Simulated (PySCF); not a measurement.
# C7H6ClN: runs on many settings, part 2 of 2

PySCF 2.14.0. Atoms count from 0. The steps go on from the part before.

## (6) Spin-spin couplings: PBE0/6-31++G**

What the job is given:

```
{"job": {"kind": "j", "xc": "PBE0", "basis": "6-31++G**", "scf": {"conv": 1e-07, "damp": 0.2}}, "charge": 0, "multiplicity": 1}
C     -2.783176     0.639284    -0.015730
N     -1.953165    -0.090851    -0.607696
C     -0.612370    -0.153453    -0.279018
C      0.000705    -1.405701    -0.211984
C      1.352261    -1.500114     0.049713
C      2.122924    -0.360432     0.219049
C      1.513126     0.880265     0.130304
Cl     2.462993     2.313815     0.331003
C      0.156093     0.999055    -0.106384
H     -3.800046     0.654622    -0.380660
H     -2.558700     1.251176     0.862299
H     -0.602636    -2.288875    -0.349322
H      1.819556    -2.471007     0.112979
H      3.181365    -0.432386     0.410975
H     -0.303343     1.972591    -0.187441
```

With the program's defaults for keys left out, this is: PBE0/6-31++G** indirect spin-spin coupling, non-relativistic, gas phase.

Output:

```text
damping 0.20 in the first 6 cycles
final grid: 133432 points
cycle   1  E = -784.7022141780  dE =  1.673e+00  |g| = 3.761e-01  |ddm| = 1.264e+01
cycle   2  E = -784.7118850951  dE = -9.671e-03  |g| = 3.450e-01  |ddm| = 5.011e+00
cycle   3  E = -784.6988799700  dE =  1.301e-02  |g| = 4.122e-01  |ddm| = 3.818e+00
cycle   4  E = -784.6637359547  dE =  3.514e-02  |g| = 5.558e-01  |ddm| = 4.175e+00
cycle   5  E = -784.5938998141  dE =  6.984e-02  |g| = 7.627e-01  |ddm| = 4.976e+00
cycle   6  E = -784.0828260973  dE =  5.111e-01  |g| = 1.592e+00  |ddm| = 1.156e+01
cycle   7  E = -781.9371739858  dE =  2.146e+00  |g| = 3.209e+00  |ddm| = 1.833e+01
cycle   8  E = -784.7103563308  dE = -2.773e+00  |g| = 3.566e-01  |ddm| = 1.230e+01
cycle   9  E = -784.7128713176  dE = -2.515e-03  |g| = 3.316e-01  |ddm| = 2.966e+00
cycle  10  E = -784.7417209909  dE = -2.885e-02  |g| = 4.188e-02  |ddm| = 1.366e+00
cycle  11  E = -784.7421145575  dE = -3.936e-04  |g| = 1.310e-02  |ddm| = 3.581e-01
cycle  12  E = -784.7421562282  dE = -4.167e-05  |g| = 4.457e-03  |ddm| = 8.718e-02
cycle  13  E = -784.7421611567  dE = -4.929e-06  |g| = 1.675e-03  |ddm| = 4.203e-02
cycle  14  E = -784.7421619289  dE = -7.722e-07  |g| = 3.390e-04  |ddm| = 2.340e-02
cycle  15  E = -784.7421619612  dE = -3.228e-08  |g| = 1.150e-04  |ddm| = 5.165e-03
converged SCF energy = -784.7421619612

Indirect spin-spin couplings (Hz)
  i      j    bonds     total        FC       PSO       DSO        SD
  0 C    9 H    1    189.221   188.860    -0.331     0.692         -
  0 C   10 H    1    166.516   166.170    -0.420     0.766         -
  0 C   11 H    4     -1.371    -1.385     0.266    -0.253         -
  0 C   12 H    5      0.767     0.865     0.185    -0.283         -
  0 C   13 H    6     -1.338    -1.237     0.166    -0.268         -
  0 C   14 H    4     -1.271    -1.328    -0.164     0.220         -
  1 N    9 H    2     -6.849    -8.372     1.322     0.201         -
  1 N   10 H    2      4.997     3.491     1.265     0.241         -
  1 N   11 H    3     -1.421    -1.433     0.090    -0.078         -
  1 N   12 H    4     -0.373    -0.423    -0.064     0.114         -
  1 N   14 H    3     -0.970    -0.943     0.003    -0.030         -
  2 C    9 H    3     14.057    14.359     0.222    -0.523         -
  2 C   10 H    3      9.293     9.390    -0.179     0.082         -
  2 C   11 H    2     -3.961    -2.859    -0.953    -0.149         -
  2 C   12 H    3      8.003     8.235     0.180    -0.413         -
  2 C   13 H    4     -2.462    -2.362     0.249    -0.350         -
  2 C   14 H    2     -4.408    -3.300    -1.001    -0.106         -
  3 C    9 H    4     -1.945    -1.896     0.253    -0.303         -
  3 C   10 H    4     -1.342    -1.352     0.206    -0.195         -
  3 C   11 H    1    167.059   166.019     0.051     0.989         -
  3 C   12 H    2     -2.442    -1.206    -0.931    -0.305         -
  3 C   13 H    3      6.495     6.754     0.207    -0.466         -
  3 C   14 H    3      4.213     4.403     0.266    -0.456         -
  4 C    9 H    5      0.622     0.719     0.168    -0.265         -
  4 C   10 H    5      0.295     0.375     0.090    -0.171         -
  4 C   11 H    2     -2.563    -1.339    -0.905    -0.320         -
  4 C   12 H    1    164.148   163.165     0.070     0.913         -
  4 C   13 H    2     -2.933    -1.785    -0.851    -0.297         -
  4 C   14 H    4     -1.558    -1.447     0.296    -0.407         -
  5 C    9 H    6     -0.877    -0.773     0.143    -0.246         -
  5 C   10 H    6     -0.524    -0.467     0.072    -0.129         -
  5 C   11 H    3      6.879     7.135     0.212    -0.468         -
  5 C   12 H    2     -1.752    -0.600    -0.869    -0.283         -
  5 C   13 H    1    169.202   168.032     0.146     1.024         -
  5 C   14 H    3      4.169     4.389     0.235    -0.455         -
  6 C    9 H    5      0.683     0.734     0.183    -0.234         -
  6 C   10 H    5      0.521     0.476     0.059    -0.014         -
  6 C   11 H    4     -2.763    -2.718     0.306    -0.351         -
  6 C   12 H    3      9.834     9.995     0.246    -0.407         -
  6 C   13 H    2     -6.127    -5.166    -0.829    -0.132         -
  6 C   14 H    2     -6.656    -5.708    -0.853    -0.095         -
  8 C    9 H    4     -2.232    -2.175     0.224    -0.281         -
  8 C   10 H    4     -1.320    -1.437    -0.155     0.272         -
  8 C   11 H    3      4.587     4.772     0.275    -0.459         -
  8 C   12 H    4     -2.680    -2.505     0.226    -0.402         -
  8 C   13 H    3      4.445     4.658     0.246    -0.458         -
  8 C   14 H    1    168.938   167.700     0.089     1.150         -
  9 H   10 H    2     11.684    12.546     2.477    -3.339         -
  9 H   11 H    5      0.311     0.530     0.556    -0.775         -
  9 H   12 H    6     -0.453    -0.141     0.652    -0.964         -
  9 H   14 H    5      0.181     0.377     0.501    -0.697         -
 10 H   12 H    6     -0.502    -0.201     0.595    -0.896         -
 10 H   14 H    5      0.768     0.115    -1.090     1.743         -
 11 H   12 H    3      7.984     8.178     0.155    -0.349         -
 11 H   14 H    4      0.870     1.461     1.282    -1.873         -
 12 H   13 H    3      8.076     8.175     0.185    -0.284         -
 13 H   14 H    4      0.979     1.659     1.211    -1.890         -
```

Wall time 92 s (1 thread of Intel Xeon at 2.70GHz, shared host); peak memory 1.1 GiB.

The basis is not made for couplings: without tight functions at the nuclei these values are rough.

In short: J(C0,H9) 189.2 Hz, J(C5,H13) 169.2 Hz, J(C8,H14) 168.9 Hz.

## (7) Side by side: electronic excitations

Excitations and ground-state properties, with basis size and wall time:

| run | lowest singlet (eV) | brightest (eV) | f | gap (eV) | α (Å³) | μ (D) | functions | time |
| --- | --- | --- | --- | --- | --- | --- | --- | --- |
| KT3/def2-SVPD | 3.85 | 6.14 | 0.297 | 3.47 | 16.00 | 1.54 | 235 | 2.6 min |
| CAM-B3LYP/def2-SVPD | 4.34 | 6.25 | 0.183 | 7.69 | 15.42 | 1.64 | 235 | 2 min |

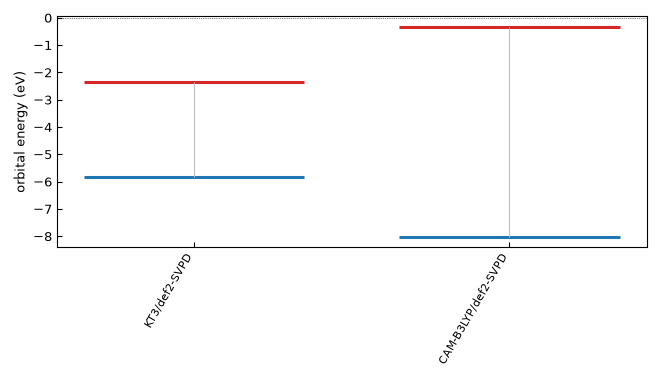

HOMO (blue) and LUMO (red) run by run.

## (8) Run by run: spin-spin couplings

Couplings (Hz), with basis size and wall time:

| run | C0–H9 | C5–H13 | C3–H11 | C4–H12 | C8–H14 | C0–H10 | C2–H9 | functions | time |
| --- | --- | --- | --- | --- | --- | --- | --- | --- | --- |
| OPBE/pcSseg-0 | 189.8 | 170.5 | 168.6 | 167.5 | 166.2 | 153.1 | 18.4 | 97 | 26 s |
| PBE0/6-31++G** | 189.2 | 169.2 | 167.1 | 164.1 | 168.9 | 166.5 | 14.1 | 202 | 92 s |

## (9) Summary of results

This closing draws on all 2 parts.

```
                                     quantity                                            value
               lowest singlet (KT3/def2-SVPD)                      3.85 eV (322 nm), f = 0.066
     brightest single state of those computed                     state 12, 6.14 eV, f = 0.297
largest coupling of the table (OPBE/pcSseg-0)                          1J(C,H) C0–H9, 189.8 Hz
                  range of the lowest singlet                                  3.85 to 4.34 eV
      range of J(C0,H9), mean over like pairs                                189.2 to 189.8 Hz
                property runs in this session  5, of which 0 failed and 1 gave unsound results
```

What this shows: Single values in the summary come from the first run of each kind that ended normally (KT3/def2-SVPD; OPBE/pcSseg-0), which need not be the best level. The lowest singlet, at 3.85 eV, is HOMO→LUMO 0.92 and is bright; of the 12 states computed, the strongest absorption comes from state 12 at 6.14 eV (the last computed, so partners may be missing). States above −ε(HOMO) lie where TDDFT describes them poorly and they hang on the basis; the brightest is among them. In the run at OPBE/pcSseg-0, the largest coupling of the table is C0–H9, 189.8 Hz, of which the Fermi-contact term gives 189.1 Hz. Couplings across rotatable bonds belong to this one conformer; where others are populated, the observed values are averages. The lowest singlet runs from 3.85 eV (KT3/def2-SVPD) to 4.34 eV (CAM-B3LYP/def2-SVPD), while the orbital gap spans 3.47 to 7.69 eV: the excitation energy moves far less from run to run than the orbital gap does. The lowest state need not be the same one in every run. The runs solved for a few states only, so the brightest column depends on that window. The coupling C0–H9, as a mean over pairs of its kind, runs from 189.2 Hz (PBE0/6-31++G**) to 189.8 Hz (OPBE/pcSseg-0). Couplings from bases without tight functions are rough.
